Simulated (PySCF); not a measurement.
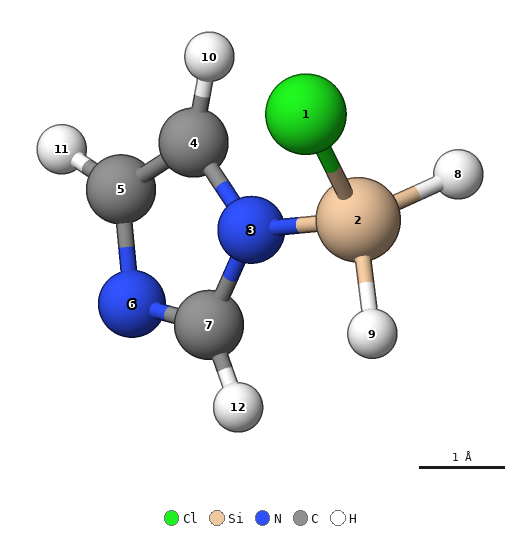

*The structure as given in the input (ball-and-stick view, seen at a tilt; atoms are numbered from 1 in the order of the input).*

# NMR shielding calculation, with input and output: C3H5ClN2Si

C3H5ClN2Si, SMILES Cl[SiH2]n1ccnc1, computed with GIAO mPW1PW91/pcSseg-1 NMR shielding, non-relativistic, gas phase (PySCF 2.14.0).

The geometry comes from this level: GFN2-xTB. It belongs to a series of runs on one base structure; here: mPW1PW91/pcSseg-1; grid level 1; aux def2-universal-jkfit. Figures and captions count atoms from 1; the log counts them from 0 in places.

The input
```
{"job": {"kind": "nmr", "xc": "mPW1PW91", "basis": "pcSseg-1", "pop": false, "scf": {"aux": "def2-universal-jkfit"}, "grid": 1}, "charge": 0, "multiplicity": 1}
Cl     2.440220     1.571138     1.013246
Si     1.867812     0.002619    -0.089601
N      0.123832    -0.112887    -0.000126
C     -0.790488     0.902159    -0.179659
C     -2.025016     0.350036    -0.056766
N     -1.908770    -0.987217     0.192658
C     -0.638731    -1.227821     0.218523
H      2.234714     0.216988    -1.484669
H      2.361061    -1.248341     0.466708
H     -0.475582     1.907225    -0.371624
H     -2.987927     0.814318    -0.128550
H     -0.199926    -2.188902     0.393833
```

The first line tells a small driver script what to run in PySCF; the rest is the geometry in Å.

Launch command:
```bash
OMP_NUM_THREADS=1 python <driver script> task.json out
```

Output
```
final grid: 50872 points
cycle   1  E = -976.4506773252  dE =  1.300e+00  |g| = 4.347e-01  |ddm| = 3.325e+00
cycle   2  E = -976.3859029080  dE =  6.477e-02  |g| = 6.905e-01  |ddm| = 1.190e+00
cycle   3  E = -976.4988101776  dE = -1.129e-01  |g| = 1.200e-01  |ddm| = 7.390e-01
cycle   4  E = -976.5015170390  dE = -2.707e-03  |g| = 4.556e-02  |ddm| = 1.173e-01
cycle   5  E = -976.5019390642  dE = -4.220e-04  |g| = 1.107e-02  |ddm| = 4.203e-02
cycle   6  E = -976.5019614962  dE = -2.243e-05  |g| = 4.486e-03  |ddm| = 1.132e-02
cycle   7  E = -976.5019660839  dE = -4.588e-06  |g| = 6.171e-04  |ddm| = 3.972e-03
cycle   8  E = -976.5019661558  dE = -7.185e-08  |g| = 2.925e-04  |ddm| = 6.936e-04
cycle   9  E = -976.5019661754  dE = -1.968e-08  |g| = 5.312e-05  |ddm| = 3.017e-04
cycle  10  E = -976.5019661761  dE = -6.726e-10  |g| = 1.736e-05  |ddm| = 6.264e-05
converged SCF energy = -976.5019661761

GIAO shielding tensors (ppm)
atom      isotropic    diamagn.    paramagn.     s11        s22        s33       span
  0 Cl     955.696    1148.749    -193.053    839.675    992.875   1034.538    194.863
  1 Si     371.137     879.317    -508.179    343.876    370.838    398.697     54.821
  2 N       75.989     332.276    -256.287    -13.596     52.619    188.944    202.540
  3 C       62.301     253.069    -190.768    -24.854     67.246    144.512    169.366
  4 C       46.675     256.529    -209.854    -35.303     48.421    126.908    162.211
  5 N      -43.356     332.233    -375.589   -265.785   -111.367    247.083    512.868
  6 C       43.841     251.105    -207.263    -34.340     58.686    107.177    141.517
  7 H       25.972      28.446      -2.473     22.383     24.079     31.455      9.072
  8 H       26.170      28.899      -2.729     21.583     24.992     31.933     10.350
  9 H       24.669      32.093      -7.424     21.214     24.337     28.458      7.244
 10 H       24.226      31.061      -6.834     21.442     24.375     26.862      5.420
 11 H       24.460      30.884      -6.424     20.185     25.156     28.039      7.853
```

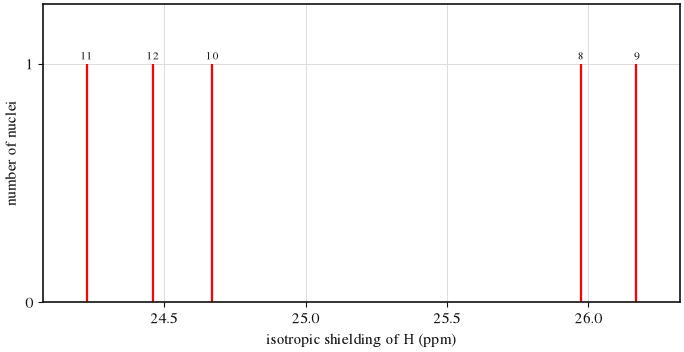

*Isotropic shieldings of the hydrogen nuclei in this fixed geometry, labelled by atom number; shielding grows to the right, so chemical shift grows to the left.*

The least shielded is H11 (24.2 ppm), the most shielded H9 (26.2 ppm).

Results in brief

```json
{"quantity": "outcome", "value": "converged"}
{"quantity": "total energy", "value": "−976.501966 hartree"}
{"quantity": "HOMO", "value": "−6.97 eV"}
{"quantity": "LUMO", "value": "−0.21 eV"}
{"quantity": "dipole moment", "value": "2.95 D"}
{"quantity": "isotropic shielding, Cl", "value": "955.7 ppm"}
{"quantity": "isotropic shielding, Si", "value": "371.1 ppm"}
{"quantity": "isotropic shielding, N", "value": "−43.4 to 76.0 ppm"}
{"quantity": "isotropic shielding, C", "value": "43.8 to 62.3 ppm"}
{"quantity": "isotropic shielding, H", "value": "24.2 to 26.2 ppm"}
{"quantity": "hardware", "value": "1 CPU thread, shared host"}
{"quantity": "wall time", "value": "9.8 s"}
{"quantity": "peak memory", "value": "0.76 GiB"}
```

Notes

Settings chosen away from the usual ones: mPW1PW91/pcSseg-1; grid level 1; aux def2-universal-jkfit.

Hardware: one thread of Arm Neoverse V2. The machine was shared with other jobs.
